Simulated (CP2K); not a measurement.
# A workflow on doublet [C4H4N2]+

We compute a series of 11 runs (U-r2SCAN/STO-3G, r2SCAN/3-21G, U-r2SCAN/3-21G, r2SCAN/6-31G, U-r2SCAN/6-31G, r2SCAN/6-31G*, U-r2SCAN/6-31G*, r2SCAN/6-311G**, and more) of C4H4N2. 

The results are computed with CP2K 2026.2.

1 further run of the same task is left out (set aside as unsound or not needed).

### Step 1. The structure to begin with

The species is [C4H4N2]+ (10 atoms), meant as a doublet with charge +1. SMILES of the parent species: `c1ccnnc1`. The shape is that of a GFN2-xTB optimisation. That shape belongs to the parent species and isn't relaxed for this state.

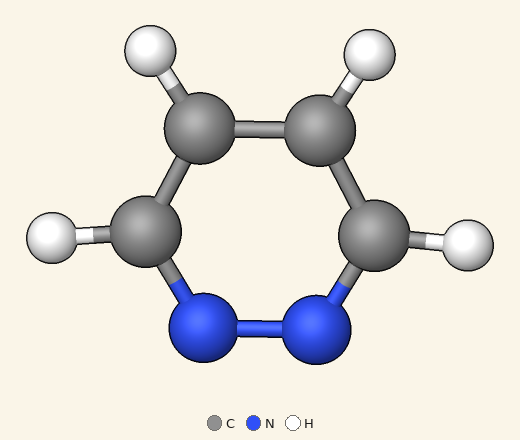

The structure, seen from a chosen angle (carbon grey, nitrogen blue, hydrogen white).

### Step 2. Energy and gradient at U-r2SCAN/STO-3G (run 1)

The input, gas.inp:

```
&GLOBAL
  PROJECT gas
  RUN_TYPE ENERGY_FORCE
  PRINT_LEVEL MEDIUM
&END GLOBAL
&FORCE_EVAL
  METHOD Quickstep
  &DFT
    BASIS_SET_FILE_NAME ./sto_3g.basis
    POTENTIAL_FILE_NAME POTENTIAL
    CHARGE 1
    MULTIPLICITY 2
    UNRESTRICTED_KOHN_SHAM T
    # Quickstep
    &QS
      METHOD GAPW
      EPS_DEFAULT 1.0E-10
    &END QS
    &MGRID
      CUTOFF 280
      REL_CUTOFF 50
      NGRIDS 4
    &END MGRID
    &POISSON
      PERIODIC NONE
      POISSON_SOLVER MULTIPOLE
    &END POISSON
    &SCF
      SCF_GUESS ATOMIC
      EPS_SCF 1.0E-06
      MAX_SCF 50
      &OT
        MINIMIZER DIIS
        PRECONDITIONER FULL_ALL
      &END OT
      &OUTER_SCF
        EPS_SCF 1.0E-06
        MAX_SCF 10
      &END OUTER_SCF
    &END SCF
    # exchange and correlation
    &XC
      &XC_FUNCTIONAL
        &MGGA_X_R2SCAN
        &END MGGA_X_R2SCAN
        &MGGA_C_R2SCAN
        &END MGGA_C_R2SCAN
      &END XC_FUNCTIONAL
    &END XC
    # extra output
    &PRINT
      &MOMENTS
        PERIODIC F
        REFERENCE COM
        MAX_MOMENT 1
      &END MOMENTS
      &MO_CUBES
        NLUMO 3
        NHOMO -1
        WRITE_CUBE F
      &END MO_CUBES
      &HIRSHFELD OFF
      &END HIRSHFELD
    &END PRINT
  &END DFT
  &SUBSYS
    &CELL
      ABC 11.3 11.9 11.5
      PERIODIC NONE
    &END CELL
    &COORD
      C      0.806100    -0.301230    -0.627040
      C      0.096520    -1.010260     0.321630
      C     -0.918700    -0.324890     0.987250
      N     -1.208690     0.937980     0.742060
      N     -0.541480     1.604820    -0.150310
      C      0.434480     1.028150    -0.823520
      H      1.610980    -0.747110    -1.191890
      H      0.311210    -2.045190     0.542440
      H     -1.526810    -0.801040     1.743320
      H      0.936390     1.658770    -1.543940
    &END COORD
    &TOPOLOGY
      &CENTER_COORDINATES
      &END CENTER_COORDINATES
    &END TOPOLOGY
    &KIND C
      BASIS_SET STO-3G
      POTENTIAL ALL
    &END KIND
    &KIND N
      BASIS_SET STO-3G
      POTENTIAL ALL
    &END KIND
    &KIND H
      BASIS_SET STO-3G
      POTENTIAL ALL
    &END KIND
  &END SUBSYS
  # extra output
  &PRINT
    &FORCES ON
    &END FORCES
  &END PRINT
&END FORCE_EVAL
```

Command:

```sh
$ OMP_NUM_THREADS=2 cp2k.psmp -i gas.inp -o gas.out
```

The log of the run:

```text
CP2K| version string:                                       CP2K version 2026.2
[...]
 GLOBAL| Method name                                                        CP2K
[...]
 GLOBAL| Run type                                                   ENERGY_FORCE
[...]
 DFT| Spin unrestricted (spin-polarized) Kohn-Sham calculation               UKS
 DFT| Multiplicity                                                             2
[...]
 DFT| Charge                                                                   1
[...]
 FUNCTIONAL| MGGA_X_R2SCAN:
[...]
 FUNCTIONAL| MGGA_C_R2SCAN:
[...]
 QS| Method:                                                                GAPW
[...]
 QS| Density cutoff [a.u.]:                                                140.0
[...]
 QS| Relative density cutoff [a.u.]:                                        25.0
[...]
                             - Atoms:                                         10
[...]
                             - Spherical basis functions:                     34
[...]
 Number of electrons:                                                         21
[...]
     1 OT DIIS     0.15E+00    2.3     0.25706032      -246.6130555208 -2.47E+02
[...]
    10 OT DIIS     0.15E+00    2.2     0.00000065      -260.5660327239 -2.03E-09
  *** SCF run converged in    10 steps ***
[...]
  Overlap energy of the core charge distribution:               0.00001006156918
  Self energy of the core charge distribution:               -217.69203579805162
  Core Hamiltonian energy:                                    -40.71751253084781
  Hartree energy:                                              86.44006069647601
  Exchange-correlation energy:                                -14.22443879388353
[...]
  Dipole moment [Debye]
    X=  0.1318388E+01 Y= -0.1918732E+01 Z= -0.4447645E+00  Total=      2.3701260
[...]
 HOMO - LUMO gap [eV] :    2.600630
[...]
 ENERGY| Total FORCE_EVAL ( QS ) energy [hartree]           -260.566032724181014
 FORCES| Atomic forces [hartree/bohr]
 FORCES|   Atom     x               y               z               |f|
 FORCES|      1 -3.07409583E-03 -1.23489832E-02  8.23806866E-03   1.51595919E-02
 FORCES|      2  1.09920041E-02  1.38064120E-03 -1.07860723E-02   1.54618783E-02
 FORCES|      3 -2.01550511E-02 -5.68073256E-02  4.16556069E-02   7.32699660E-02
 FORCES|      4 -1.80779757E-02  4.96126860E-02 -3.82638064E-03   5.29421667E-02
 FORCES|      5 -3.77466830E-02  3.04011765E-02  2.24492526E-02   5.34135989E-02
 FORCES|      6  5.09107981E-02  1.27611302E-02 -5.22662059E-02   7.40709936E-02
 FORCES|      7  1.64077776E-02 -4.85550230E-03 -1.33748149E-02   2.17181202E-02
 FORCES|      8  9.16680774E-04 -2.02212305E-02  7.41047914E-03   2.15558268E-02
 FORCES|      9 -1.25550509E-02 -1.17977516E-02  1.66556032E-02   2.39629998E-02
 FORCES|     10  1.17289475E-02  1.26677317E-02 -1.62649303E-02   2.37189290E-02
 FORCES| Sum    -6.52648393E-04  7.92572499E-04 -1.09393613E-04
 FORCES| Total atomic force                                       1.03251540E-03
[...]
```

It took 2.3 min on 2 threads of Intel Xeon 6975P-C (Granite Rapids), shared host; peak memory 1.2 GiB.

### Step 3. Singlet neutral C4H4N2: energy and forces at r2SCAN/3-21G (run 2)

The input, mol.inp:

```
&GLOBAL
  PROJECT_NAME mol
  RUN_TYPE ENERGY_FORCE
  PRINT_LEVEL MEDIUM
&END GLOBAL
&FORCE_EVAL
  METHOD QUICKSTEP
  &DFT
    BASIS_SET_FILE_NAME ./3_21g.basis
    POTENTIAL_FILE_NAME POTENTIAL
    CHARGE 0
    MULTIPLICITY 1
    ! Quickstep
    &QS
      METHOD GAPW
      EPS_DEFAULT 1.0E-10
    &END QS
    ! real-space grids
    &MGRID
      CUTOFF 280
      REL_CUTOFF 50
      NGRIDS 4
    &END MGRID
    ! no periodic images
    &POISSON
      PERIODIC NONE
      POISSON_SOLVER MULTIPOLE
    &END POISSON
    &SCF
      SCF_GUESS ATOMIC
      EPS_SCF 1.0E-06
      MAX_SCF 100
      ADDED_MOS 10
      &DIAGONALIZATION
        ALGORITHM STANDARD
      &END DIAGONALIZATION
      &MIXING
        METHOD PULAY_MIXING
        ALPHA 0.4
        NBUFFER 4
      &END MIXING
    &END SCF
    ! functional
    &XC
      &XC_FUNCTIONAL
        &MGGA_X_R2SCAN
        &END MGGA_X_R2SCAN
        &MGGA_C_R2SCAN
        &END MGGA_C_R2SCAN
      &END XC_FUNCTIONAL
    &END XC
    ! extra output
    &PRINT
      &MOMENTS
        PERIODIC F
        REFERENCE COM
        MAX_MOMENT 1
      &END MOMENTS
      &MO ON
        ENERGIES T
        OCCUPATION_NUMBERS T
        NDIGITS 6
        &EACH
          QS_SCF 0
        &END EACH
        ADD_LAST NUMERIC
      &END MO
      &HIRSHFELD OFF
      &END HIRSHFELD
    &END PRINT
  &END DFT
  ! atoms, cell and kinds
  &SUBSYS
    &CELL
      ABC [angstrom] 11.3 11.9 11.5
      PERIODIC NONE
    &END CELL
    &COORD
      C      0.806100    -0.301230    -0.627040
      C      0.096520    -1.010260     0.321630
      C     -0.918700    -0.324890     0.987250
      N     -1.208690     0.937980     0.742060
      N     -0.541480     1.604820    -0.150310
      C      0.434480     1.028150    -0.823520
      H      1.610980    -0.747110    -1.191890
      H      0.311210    -2.045190     0.542440
      H     -1.526810    -0.801040     1.743320
      H      0.936390     1.658770    -1.543940
    &END COORD
    &TOPOLOGY
      &CENTER_COORDINATES
      &END CENTER_COORDINATES
    &END TOPOLOGY
    &KIND C
      BASIS_SET 3-21G
      POTENTIAL ALL
    &END KIND
    &KIND N
      BASIS_SET 3-21G
      POTENTIAL ALL
    &END KIND
    &KIND H
      BASIS_SET 3-21G
      POTENTIAL ALL
    &END KIND
  &END SUBSYS
  &PRINT
    &FORCES ON
    &END FORCES
  &END PRINT
&END FORCE_EVAL
```

Command:

```sh
$ OMP_NUM_THREADS=2 cp2k.psmp -i mol.inp > mol.out 2>&1
```

The log of the run, cut to the lines that bear on the results:

```text
CP2K| version string:                                       CP2K version 2026.2
[...]
 GLOBAL| Method name                                                        CP2K
[...]
 GLOBAL| Run type                                                   ENERGY_FORCE
[...]
 DFT| Spin restricted Kohn-Sham (RKS) calculation                            RKS
 DFT| Multiplicity                                                             1
[...]
 DFT| Charge                                                                   0
[...]
 FUNCTIONAL| MGGA_X_R2SCAN:
[...]
 FUNCTIONAL| MGGA_C_R2SCAN:
[...]
 QS| Method:                                                                GAPW
[...]
 QS| Density cutoff [a.u.]:                                                140.0
[...]
 QS| Relative density cutoff [a.u.]:                                        25.0
[...]
                             - Atoms:                                         10
[...]
                             - Spherical basis functions:                     62
[...]
 Number of electrons:                                                         42
[...]
     1 NoMix/Diag. 0.40E+00    1.0     0.65027018      -264.2098104462 -2.64E+02
[...]
    27 Pulay/Diag. 0.40E+00    1.1     0.00000086      -262.6597968327  1.26E-06
  *** SCF run converged in    27 steps ***
[...]
  Overlap energy of the core charge distribution:               0.00001006156918
  Self energy of the core charge distribution:               -217.69203579805162
  Core Hamiltonian energy:                                    -40.71352014375342
  Hartree energy:                                              81.61762449669338
  Exchange-correlation energy:                                -13.29303029398910
[...]
  Dipole moment [Debye]
    X=  0.2347861E+01 Y= -0.3415885E+01 Z= -0.7911180E+00  Total=      4.2197856
  Decoupling Energy:                                               0.0004005638
 ENERGY| Total FORCE_EVAL ( QS ) energy [hartree]           -262.659789327702981
 FORCES| Atomic forces [hartree/bohr]
 FORCES|   Atom     x               y               z               |f|
 FORCES|      1  5.88722843E-03 -2.37115028E-05 -5.56823506E-03   8.10341055E-03
[...]
```

Run time: 35 s. Hardware: 2 threads of Intel Xeon 6975P-C (Granite Rapids), shared host; peak memory 1.2 GiB.

Runs 3 to 7 aren't shown in full; the table further down has their settings and results.

(Continued in part 2 of 2.)
